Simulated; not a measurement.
# Layer-resolved density of states of 1T-NiF₂ bilayer

The density of states of 1T-NiF₂ bilayer, projected onto the atoms of each layer (PBE+U-D3(BJ), 24 × 24 k-points in the plane). Symbols along the top name the layers, the dashed line is the valence edge. The brightest or darkest 1 % of values share one colour.

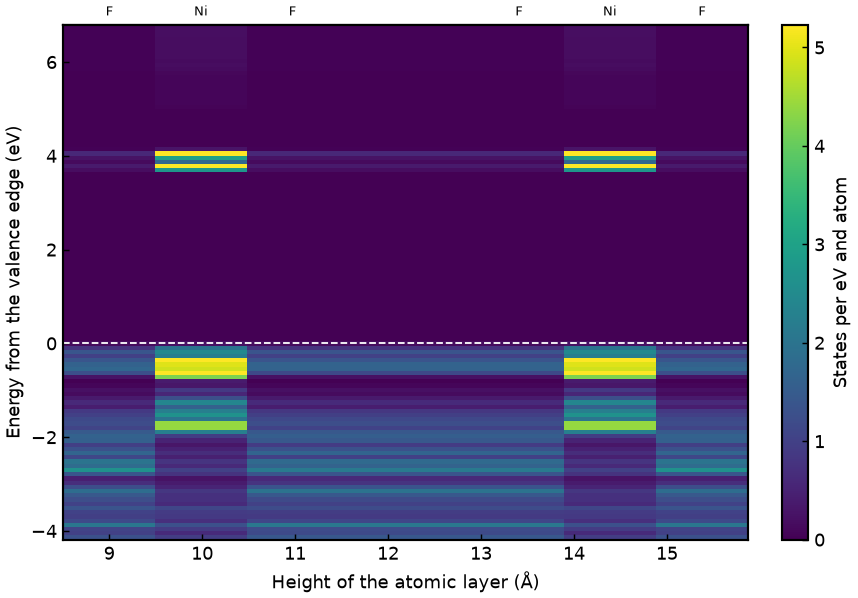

On this mesh of k-points the gap is 3.69 eV, and no layer has states in it. In the top 1 eV of the valence band the Ni layers at 10.0 and 14.4 Å have the most states per atom (3.15 per eV), in the lowest 1 eV of the conduction band the Ni layers at 10.0 and 14.4 Å (1.59). Whether such a sheet can be made isn't tested here.

Unless a measurement is named, the values are calculated.

Cost of the run (SCF, bands and DOS, PBE+U-D3(BJ), spin-polarised, NiF2, 6 atoms, k-mesh 24×24×1, cutoff 420 eV): 36 s of wall time on 4 threads of Intel Xeon 6975P-C (Granite Rapids), shared host.
